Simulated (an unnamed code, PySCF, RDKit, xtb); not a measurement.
**CHS2Se−: a search for the lowest isomer**

Given the formula CHS2Se− (charge -1) and nothing else, which arrangement of the atoms is the most stable in the gas at 298.15 K, and what are its properties?

The funnel: GFN2-xTB relaxations, single points with a density functional, relaxations at PBE0-D3(BJ)/def2-SVPD, harmonic vibrations, and a last energy at a higher level. All values are calculated.

7 further runs of the same task are left out: 7 set aside as unsound or not needed.

### 1 Drawing up candidates

A program enumerates the bonding patterns with one Lewis structure each (two rings at most, one unusual centre or charged pair), with their diastereomers. O–O, O–halogen and N–halogen bonds and N–N–N chains are not drawn. That gives 69 candidates, of which 2 could not be built in three dimensions.

c020 [C-]1=[SH][Se]S1; c025 [C-]1=S=[SeH]S1; c045 [SeH][S@@]1=[C-]S1; c086 [S-]C1=[SeH]S1; c090 [C-]1=[S@@]2[Se][S@H]12; c104 [S-]SC=[Se]; c105 [Se-]C1=[SH]S1; c133 [C-]#[Se][SH]=S; c144 [C-]#S[SH]=[Se]; c147 [S-][SH]=C=[Se]; c183 [C-]#[SeH]=S=S; c188 [S-][Se@@]1=CS1; c190 S=C([S-])[SeH]; c192 S1[C-]2[SH]=[Se@]12; c226 [CH-]1S[Se]S1; c227 C#S[Se][S-]; c241 [Se-]C1SS1; c248 [C-]#S(=S)[SeH]; c294 [S-]SC#[SeH]; c317 [C-]1=[S@@]2S[Se@H]12; c318 [Se-][S@@]1=CS1; c321 [S-]C1=[SH][Se]1; c380 [S-][Se]#CS; c386 S=[C-][Se]S; c390 C#S(=S)[Se-]; c407 [C-]#S[Se]S; c447 [C-]#[Se]1=[SH]S1; c453 [C-]1=[SH]S[Se]1; c464 [C-]#[SH]=[Se]=S; c476 S1[C-]2[Se][S@H]12; c498 [CH-]=[S@@]1S[Se]1; c517 [C-]#[Se]SS; c520 [C-]1=[SeH]SS1; c531 C#[Se]S[S-]; c543 S=C=[SeH][S-]; c553 S=CS[Se-]; c563 [SeH][c-]1ss1; c574 [CH-]=[Se]1SS1; c580 S[c-]1s[se]1; c589 [C-]1=[Se@@]2S[S@H]12; and 27 more.

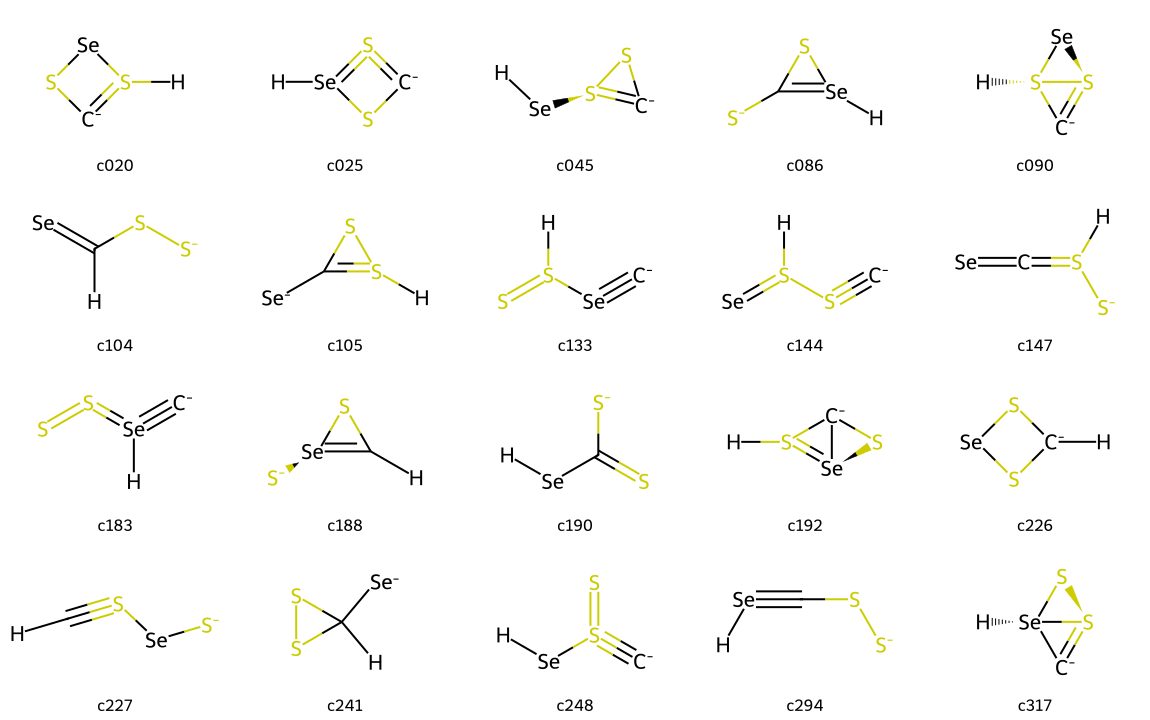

Structural formulas of the candidates (the first 20).

Candidates are built by distance geometry, with a force field where one applies, in up to four conformers (letters a to d). 6 starts with atoms placed at random are added, to find patterns that the rules miss.

### 2 Cheap relaxation of all starts

All 75 starts are relaxed the same way. One of them, c543a (enumerated, embedded by distance geometry and UFF), in full:

start.xyz reads:

```xyz
5
c543a
C     -0.008712     1.871371     0.824846
S      0.154818     3.248802     0.452603
S     -2.256719     0.237326     0.450225
Se    -0.164130     0.252199     1.283040
H     -0.757525     0.663161     2.636537
```

Launch:

```console
xtb start.xyz --gfn 2 --opt --chrg -1
```

Standard output, shortened:

```text
* xtb version 6.7.1
[...]
          :  # basis functions                  35          :
[...]
          :  # electrons                        24          :
[...]
          :  Hamiltonian                  GFN2-xTB          :
[...]
          :  net charge                         -1          :
          :  unpaired electrons                  0          :
[...]
   *** convergence criteria satisfied after 18 iterations ***
[...]
   *** GEOMETRY OPTIMIZATION CONVERGED AFTER 15 ITERATIONS ***
[...]
   *** convergence criteria satisfied after 3 iterations ***
[...]
         ::                     SUMMARY                     ::
         :::::::::::::::::::::::::::::::::::::::::::::::::::::
         :: total energy             -12.495918927050 Eh    ::
         :: gradient norm              0.000614045584 Eh/a0 ::
         :: HOMO-LUMO gap              1.266032693251 eV    ::
         ::.................................................::
         :: SCC energy               -12.545263757699 Eh    ::
         :: -> isotropic ES            0.075429249076 Eh    ::
         :: -> anisotropic ES         -0.007152525344 Eh    ::
         :: -> anisotropic XC          0.007623624706 Eh    ::
         :: -> dispersion             -0.005298453072 Eh    ::
         :: repulsion energy           0.049344830649 Eh    ::
         :: add. restraining           0.000000000000 Eh    ::
         :: total charge              -1.000000000000 e     ::
         :::::::::::::::::::::::::::::::::::::::::::::::::::::
[...]
        12        2.0000           -0.1970113              -5.3609 (HOMO)
        13                         -0.1504854              -4.0949 (LUMO)
[...]
          | TOTAL ENERGY              -12.495918927050 Eh   |
          | GRADIENT NORM               0.000614045584 Eh/α |
          | HOMO-LUMO GAP               1.266032693251 eV   |
           -------------------------------------------------
[...]
```

### 3 The minima found

72 of the 75 relaxations converged; 20 ended on a minimum already found. 52 distinct structures remain, the lowest 22 here:

```
label             start        SMILES after     spin  energy (kcal/mol)           note
c598a             drawn           S=CS[Se-]  singlet                0.0  bonds changed
c941a             drawn         S=C[Se][S-]  singlet                9.3               
c241a             drawn          [Se-]C1SS1  singlet               11.7               
c673a             drawn         S=C(S)[Se-]  singlet               14.0               
c190a             drawn      S=C([S-])[SeH]  singlet               19.2               
c025a             drawn   [S][C][S].[SeH] ‡  singlet               21.9     fell apart
c741b             drawn   [S][C][S].[SeH] ‡  singlet               22.0     fell apart
c741a             drawn   [S][C][S].[SeH] ‡  singlet               22.1     fell apart
c386a             drawn         S=[C-][Se]S  singlet               34.5               
c188a             drawn  [S][Se]1[CH][S]1 ‡  singlet               35.4               
 c432  random and drawn    [SH][C][S][Se] ‡  singlet               36.2               
c105a             drawn         SS[C-]=[Se]  singlet               36.6  bonds changed
c889a             drawn         SS[C-]=[Se]  singlet               37.7  bonds changed
c020a             drawn    [SH][C][S][Se] ‡  singlet               40.6  bonds changed
c318a             drawn  [Se][S]1[CH][S]1 ‡  singlet               42.1               
c453a             drawn    [S][Se][C][SH] ‡  singlet               43.5  bonds changed
c580a             drawn  [SH][C]1[S][Se]1 ‡  singlet               44.7               
c464a             drawn         C#S[Se][S-]  singlet               45.6  bonds changed
c607a             drawn  [S][S]1[CH][Se]1 ‡  singlet               45.7               
c723a             drawn           C#SS[Se-]  singlet               46.0               
c192a             drawn  [SH][C]1[S][Se]1 ‡  singlet               46.5  bonds changed
c227a             drawn         C#S[Se][S-]  singlet               46.8
```

‡ marks the bonded skeleton alone, with all bonds drawn single: no Lewis structure was assigned that passes a check against the bond lengths.

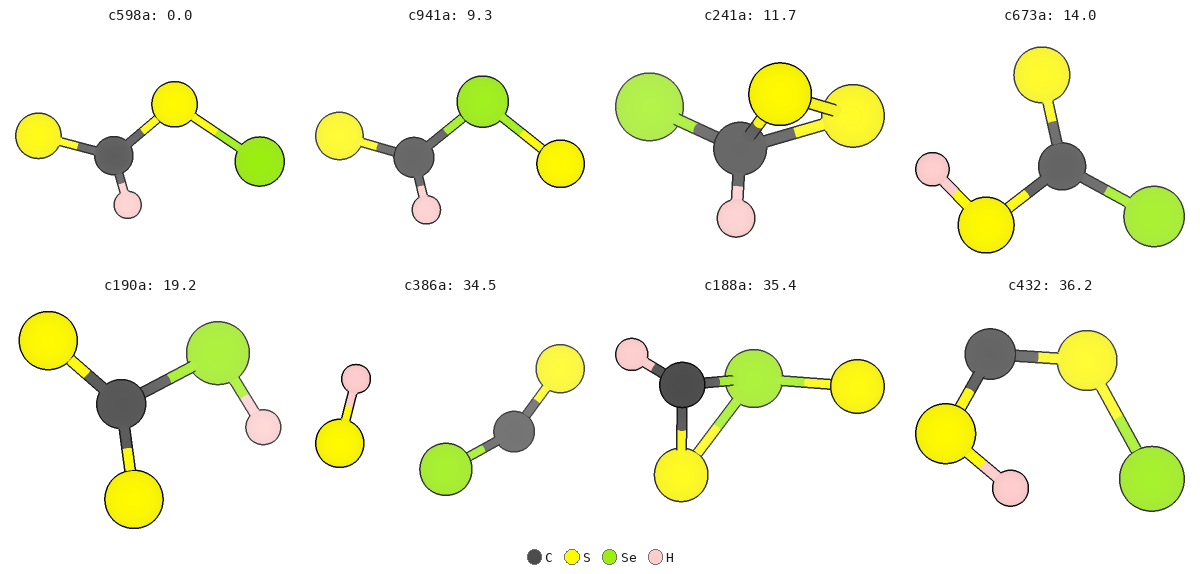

The 8 lowest minima that did not fall apart, with their GFN2-xTB energies in kcal/mol.

### 4 Single points on the low minima

A choice of the minima (the low ones first, few conformers of a pattern, up to a cap) and the lowest that fell apart get a single point at r2SCAN-D4/def2-SVPD on the tight-binding geometry, and one at HF/STO-3G for comparison. The lowest singlets are also tried as triplets at the same geometry (label ending in t). The first, c598a:

input.yaml reads:

```yaml
crystal:
  periodic: [false, false, false]
  atoms:
    - {symbol: C, position_ang: [-0.254313, 0.797369, 1.311501]}
    - {symbol: S, position_ang: [0.479478, -0.247982, 2.342423]}
    - {symbol: S, position_ang: [-1.297115, 2.052892, 1.781043]}
    - {symbol: Se, position_ang: [-1.892767, 3.017662, -0.055067]}
    - {symbol: H, position_ang: [-0.082824, 0.709067, 0.244005]}
basis:
  gaussian:
    orbitals: def2-SVPD
total_charge: -1
hamiltonian:
  xc: r2scan
  dispersion: d4
scf:
  lower_state_search: "off"
```

Launch:

```console
dft run input.yaml --threads 2 --pin off --max-ram 4350MiB --events-out events.jsonl --progress --plain --runs-dir runs
```

Standard output, shortened:

```text
Warning: RAYON_NUM_THREADS=2 ignored (pool sized by the plan → 2); use --threads N
Functional definition: r2SCAN
  name "r2SCAN"
[...]
1224 factors; their error is unknown
[...]
mean field -88058.37453934 eV, -3236.0855762105 hartree, gradient 4.5e-6 eV, S^2 0.000000; 0 other end points of the search recorded, 0 dependent functions left out
reference -88058.37455353 eV, -3236.0855767321 hartree; 37, 37 occupied and 86, 86 virtual orbitals, 1224 factors
Total energy: -88058.41636928 eV, -3236.0871134326 hartree
Checks for a lower state left out: stability, starts, cluster_reference, orbital_swaps, neighbouring_geometries, increment
```

Run time: 3 s. Hardware: 2 threads of Intel Xeon at 2.70GHz, shared host.

Relative energies in kcal/mol, each column from its lowest structure that stays in one piece:

```csv
label,SMILES,spin,GFN2-xTB,HF/STO-3G,r2SCAN-D4/def2-SVPD
c598a,S=CS[Se-],singlet,0.0,0.7,0.0
c673a,S=C(S)[Se-],singlet,14.0,0.0,3.0
c190a,S=C([S-])[SeH],singlet,19.2,18.3,4.9
c941a,S=C[Se][S-],singlet,9.3,36.4,6.2
c025a,[S][C][S].[SeH] ‡,singlet,21.9,39.4,13.6
c386a,S=[C-][Se]S,singlet,34.5,78.4,19.5
c105a,SS[C-]=[Se],singlet,36.6,65.3,22.6
c889a,SS[C-]=[Se],singlet,37.7,66.3,23.4
c241a,[Se-]C1SS1,singlet,11.7,5.6,27.6
c432,[SH][C][S][Se] ‡,singlet,36.2,36.0,27.7
c598at,S=CS[Se-],triplet,–,–,40.2
c673at,S=C(S)[Se-],triplet,–,–,52.0
c188a,[S][Se]1[CH][S]1 ‡,singlet,35.4,97.0,63.5
c190at,S=C([S-])[SeH],triplet,–,–,65.0
```

‡ marks the bonded skeleton alone, with all bonds drawn single: no Lewis structure was assigned that passes a check against the bond lengths.

### 5 Patterns that tight binding lost

Some ordinary bonding patterns rearranged or fell apart under GFN2-xTB. Their starts are relaxed at r2SCAN-D4/def2-SVPD instead (label ending in r). The first, c104ar:

input.yaml reads:

```yaml
crystal:
  periodic: [false, false, false]
  atoms:
    - {symbol: C, position_ang: [-0.947615, 0.866823, 1.176413]}
    - {symbol: S, position_ang: [0.850319, 2.999680, 1.103178]}
    - {symbol: S, position_ang: [-1.140099, 2.576152, 0.499641]}
    - {symbol: Se, position_ang: [-0.436158, -0.716369, 0.552467]}
    - {symbol: H, position_ang: [-1.262978, 0.662462, 2.170875]}
basis:
  gaussian: {orbitals: def2-SVPD}
total_charge: -1
hamiltonian: {xc: r2scan, dispersion: d4}
scf: {lower_state_search: "off"}
relax: {f_tol: 0.01}
```

Launch:

```console
dft run input.yaml --threads 2 --pin off --max-ram 4350MiB --events-out events.jsonl --progress --plain --runs-dir runs
```

Standard output, shortened:

```text
Warning: RAYON_NUM_THREADS=2 ignored (pool sized by the plan → 2); use --threads N
[...]
Functional definition: r2SCAN
  name "r2SCAN"
[...]
1224 factors; their error is unknown
[...]
mean field -88056.73468249 eV, -3236.0253125829 hartree, gradient 3.3e-6 eV, S^2 0.000000; 0 other end points of the search recorded, 0 dependent functions left out
[...]
reference -88056.73469803 eV, -3236.0253131540 hartree; 37, 37 occupied and 86, 86 virtual orbitals, 1224 factors
[...]
Atom 1 at     0.155552     3.614536     1.519749 Å, force    -0.000257    -0.000493    -0.000514 eV/Å
Atom 2 at    -0.475019     2.138486     0.264656 Å, force    -0.000650    -0.004113     0.003072 eV/Å
Atom 3 at    -1.319480    -0.860624     0.393316 Å, force    -0.001357    -0.002901    -0.003053 eV/Å
Atom 4 at    -0.549119     0.789332     2.201929 Å, force     0.000984     0.002222     0.001948 eV/Å
Dipole moment:    -0.204072    -0.633182    -0.130696 e Å
Checks for a lower state left out: stability, starts, cluster_reference, orbital_swaps, neighbouring_geometries, increment
```

Wall time 34 s (2 threads of Intel Xeon at 2.70GHz, shared host).

Energies at r2SCAN-D4/def2-SVPD after that relaxation, from the lowest structure of the screen (which was not relaxed at this level):

```
 label       SMILES     spin  energy (kcal/mol)
c104ar  [S-]SC=[Se]  singlet                5.7
```

### 6 Refinement at PBE0-D3(BJ)/def2-SVPD

6 candidates are relaxed at PBE0-D3(BJ)/def2-SVPD (chosen among the lowest in one piece). The first, c598a:

input.yaml reads:

```yaml
crystal:
  periodic: [false, false, false]
  atoms:
    - {symbol: C, position_ang: [-0.254313, 0.797369, 1.311501]}
    - {symbol: S, position_ang: [0.479478, -0.247982, 2.342423]}
    - {symbol: S, position_ang: [-1.297115, 2.052892, 1.781043]}
    - {symbol: Se, position_ang: [-1.892767, 3.017662, -0.055067]}
    - {symbol: H, position_ang: [-0.082824, 0.709067, 0.244005]}
basis:
  gaussian:
    orbitals: def2-SVPD
total_charge: -1
hamiltonian:
  xc: pbe0
  dispersion: d3bj
scf:
  lower_state_search: "off"
relax:
  f_tol: 0.003
```

Launch:

```console
dft run input.yaml --threads 2 --pin off --max-ram 4350MiB --events-out events.jsonl --progress --plain --runs-dir runs
```

Standard output, shortened:

```text
Warning: RAYON_NUM_THREADS=2 ignored (pool sized by the plan → 2); use --threads N
[...]
Functional definition: PBE0
  name "PBE0"
[...]
1243 factors; integrals over basis functions are off by at most 2.1e-4 eV
[...]
mean field -88043.90554095 eV, -3235.5538503273 hartree, gradient 1.3e-6 eV, S^2 0.000000; 0 other end points of the search recorded, 0 dependent functions left out
[...]
Atom 1 at     0.496296    -0.272387     2.379595 Å, force    -0.000079     0.000122    -0.000218 eV/Å
Atom 2 at    -1.285633     2.040399     1.756982 Å, force     0.000199    -0.000228    -0.000166 eV/Å
Atom 3 at    -1.938560     3.077748    -0.073044 Å, force     0.000011    -0.000021     0.000040 eV/Å
Atom 4 at    -0.079458     0.705063     0.236813 Å, force     0.000072    -0.000063    -0.000223 eV/Å
Dipole moment:    -0.095570     0.137952    -0.150744 e Å
Checks for a lower state left out: stability, starts, cluster_reference, orbital_swaps, neighbouring_geometries, increment
```

Wall time 35 s (2 threads of Intel Xeon at 2.70GHz, shared host).

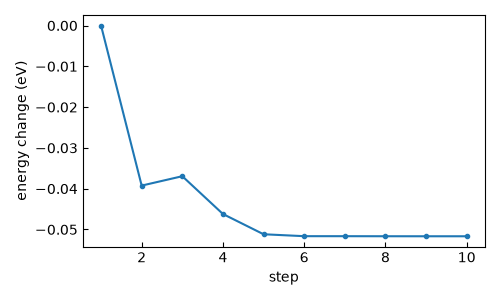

Energy along the run, all evaluated steps.

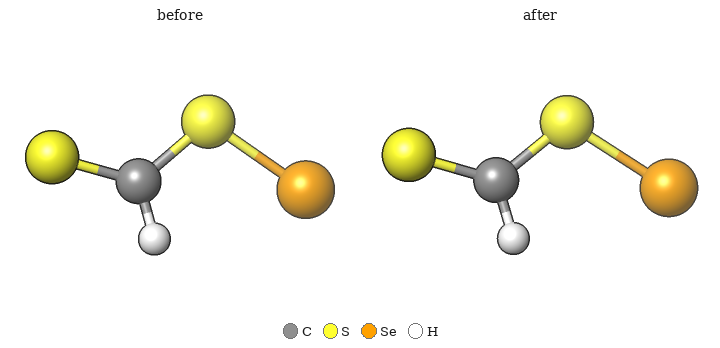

Before and after, at one scale.

After the run. Bond lengths: C1–S2 1.662 Å, C1–S3 1.695 Å, S3–Se4 2.203 Å, C1–H5 1.101 Å. Angles: S2–C1–S3 125.6°, C1–S3–Se4 108.7°, S2–C1–H5 121.4°, S3–C1–H5 113.1°.

### 7 The relaxed candidates

| label | spin | r2SCAN-D4/def2-SVPD (kcal/mol) | PBE0-D3(BJ)/def2-SVPD, relaxed (kcal/mol) | time | note |
| --- | --- | --- | --- | --- | --- |
| c598a | singlet | 0.0 | 0.0 | 35 s |  |
| c673a | singlet | 3.0 | 2.9 | 28 s |  |
| c190a | singlet | 4.9 | 3.9 | 35 s |  |
| c941a | singlet | 6.2 | 6.3 | 24 s |  |
| c104ar | singlet | 5.7 | 7.8 | 23 s |  |
| c386a | singlet | 19.5 | 21.4 | 82 s | fell apart (S=C=[Se].[SH-]) |

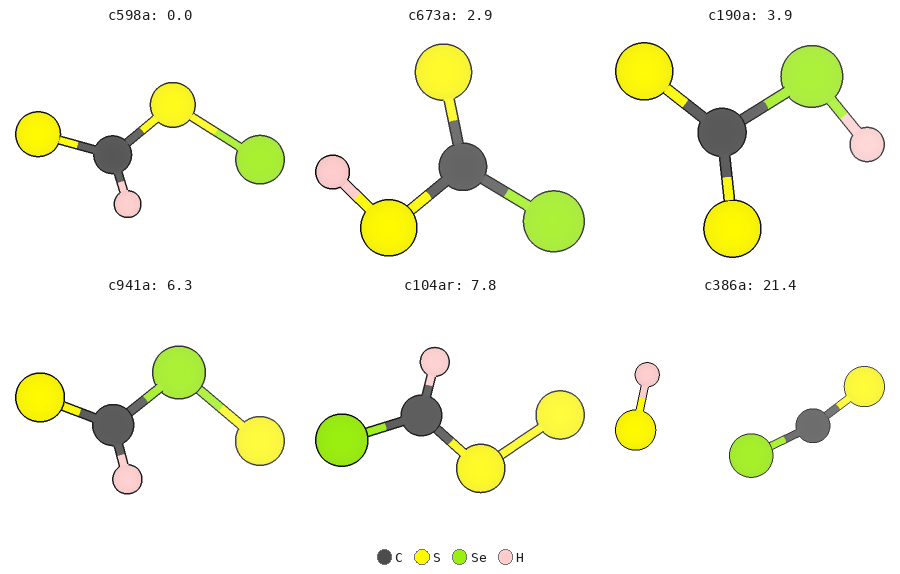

The relaxed structures, with energies at PBE0-D3(BJ)/def2-SVPD in kcal/mol.

### 8 Harmonic analysis of the finalists

The lowest few in one piece go on as finalists (c104ar, c386a drop out). Harmonic vibrations at PBE0-D3(BJ)/def2-SVPD test each finalist and give the zero-point energy and the thermal terms. The first, c598a:

input.yaml reads:

```yaml
crystal:
  periodic: [false, false, false]
  atoms:
    - symbol: C
      position_ang: [-0.240186, 0.778185, 1.323560]
    - symbol: S
      position_ang: [0.496296, -0.272387, 2.379595]
    - symbol: S
      position_ang: [-1.285633, 2.040399, 1.756982]
    - symbol: Se
      position_ang: [-1.938560, 3.077748, -0.073044]
    - symbol: H
      position_ang: [-0.079458, 0.705063, 0.236813]
basis:
  gaussian: {orbitals: def2-SVPD}
total_charge: -1
hamiltonian: {xc: {name: PBE0}, dispersion: d3bj}
scf: {lower_state_search: "off"}
phonons: {}
```

Launch:

```console
dft run input.yaml --threads 2 --pin off --max-ram 4350MiB --events-out events.jsonl --progress --plain --runs-dir runs
```

Standard output, shortened:

```text
Warning: RAYON_NUM_THREADS=2 ignored (pool sized by the plan → 2); use --threads N
Functional definition: PBE0
  name "PBE0"
[...]
1242 factors; integrals over basis functions are off by at most 3.5e-4 eV
[...]
mean field -88043.95949392 eV, -3235.5558330624 hartree, gradient 1.1e-6 eV, S^2 0.000000; 0 other end points of the search recorded, 0 dependent functions left out
[...]
Atom 3 at    -1.938560     3.077748    -0.073044 Å, force     0.000020    -0.000030     0.000042 eV/Å
Atom 4 at    -0.079458     0.705063     0.236813 Å, force     0.000071    -0.000064    -0.000213 eV/Å
Dipole moment:    -0.095568     0.137951    -0.150743 e Å
Vibrations: 141.83 145.11 269.42 439.70 823.29 825.70 1022.33 1241.46 3106.54 cm⁻¹, zero-point energy 0.496889 eV
Checks for a lower state left out: stability, starts, cluster_reference, orbital_swaps, neighbouring_geometries, increment
```

Wall time 58 s (2 threads of Intel Xeon at 2.70GHz, shared host).

### 9 Thermal terms of the finalists

At 298.15 K and 1 atm, ideal gas, rigid rotor and harmonic oscillator:

| label | SMILES | spin | point group | lowest mode (cm⁻¹) | zero-point (kcal/mol) | G − E (kcal/mol) |
| --- | --- | --- | --- | --- | --- | --- |
| c598a | S=CS[Se-] | singlet | Cs | 142 | 11.5 | -7.7 |
| c673a | S=C(S)[Se-] | singlet | Cs | 217 | 10.1 | -8.8 |
| c190a | S=C([S-])[SeH] | singlet | Cs | 207 | 9.5 | -9.5 |
| c941a | S=C[Se][S-] | singlet | Cs | 126 | 11.1 | -8.1 |

### 10 Energies at the top level

Each finalist gets a single point at CCSD(T)/def2-SVPD + MP2/def2-TZVPPD - MP2/def2-SVPD.

c598a, CCSD(T)/def2-SVPD:

input.yaml: that of step 8 with these lines changed.

```diff
@@ -14,6 +14,7 @@
 basis:
-  gaussian: {orbitals: def2-SVPD}
+  gaussian:
+    orbitals: def2-SVPD
+correlation:
+  method: ccsd_t
+  frozen_orbitals: {H: 0, S: 5, C: 1, Se: 9}
 total_charge: -1
-hamiltonian: {xc: {name: PBE0}, dispersion: d3bj}
-scf: {lower_state_search: "off"}
-phonons: {}
```

Launch:

```console
dft run input.yaml --threads 2 --pin off --max-ram 4350MiB --events-out events.jsonl --progress --plain --runs-dir runs
```

Standard output, shortened:

```text
Warning: RAYON_NUM_THREADS=2 ignored (pool sized by the plan → 2); use --threads N
Functional definition: HF
  name "HF"
[...]
1162 factors; integrals over basis functions are off by at most 1.3e-3 eV
[...]
mean field -87969.89354772 eV, -3232.8339597432 hartree, gradient 2.8e-6 eV, S^2 0.000000; 2 other end points of the search recorded, 0 dependent functions left out
20 core orbitals not correlated: weight in the atoms' cores, before any rotation towards them, 1.000 or more for the frozen orbitals, at most 0.000 for the correlated occupied ones
reference -87969.89354772 eV, -3232.8339597432 hartree; 17, 17 occupied and 86, 86 virtual orbitals, 1162 factors
second order -17.95861270 eV of doubles, -0.00000000 eV of singles
cycle   1  -17.93940129 eV  change    1.9e-2 eV  update   1.4e-1
[...]
cycle  13  -18.61496113 eV  change    7.5e-7 eV  update   1.2e-5
perturbative correction -0.85615222 eV, -0.0314630137 hartree
Total energy: -87989.36466107 eV, -3233.5495099609 hartree
```

Run time: 13 s. Hardware: 2 threads of Intel Xeon at 2.70GHz, shared host.

### 11 c598a at MP2/def2-TZVPPD

input.yaml reads:

```yaml
crystal:
  periodic: [false, false, false]
  atoms:
    - {symbol: C, position_ang: [-0.240186, 0.778185, 1.323560]}
    - {symbol: S, position_ang: [0.496296, -0.272387, 2.379595]}
    - {symbol: S, position_ang: [-1.285633, 2.040399, 1.756982]}
    - {symbol: Se, position_ang: [-1.938560, 3.077748, -0.073044]}
    - {symbol: H, position_ang: [-0.079458, 0.705063, 0.236813]}
basis:
  gaussian: {orbitals: def2-TZVPPD.json}
total_charge: -1
correlation: {method: mp2, frozen_orbitals: {H: 0, S: 5, C: 1, Se: 9}}
```

The basis set def2-TZVPPD is read from a file made from the Basis Set Exchange's data (not shown).

Launch:

```console
dft run input.yaml --threads 2 --pin off --max-ram 4350MiB --events-out events.jsonl --progress --plain --runs-dir runs
```

Standard output, shortened:

```text
Warning: RAYON_NUM_THREADS=2 ignored (pool sized by the plan → 2); use --threads N
Functional definition: HF
  name "HF"
[...]
1283 factors; integrals over basis functions are off by at most 1.2e-3 eV
[...]
mean field -87986.43898621 eV, -3233.4419933928 hartree, gradient 3.2e-6 eV, S^2 0.000000; 1 other end points of the search recorded, 0 dependent functions left out
20 core orbitals not correlated: weight in the atoms' cores, before any rotation towards them, 1.000 or more for the frozen orbitals, at most 0.000 for the correlated occupied ones
reference -87986.43898621 eV, -3233.4419933928 hartree; 17, 17 occupied and 176, 176 virtual orbitals, 1283 factors
second order -21.35025696 eV of doubles, -0.00000000 eV of singles
Total energy: -88007.78924317 eV, -3234.2266008644 hartree
```

Wall time 8.7 s (2 threads of Intel Xeon at 2.70GHz, shared host); peak memory 0.53 GiB.

(Continued in part 2 of 2.)
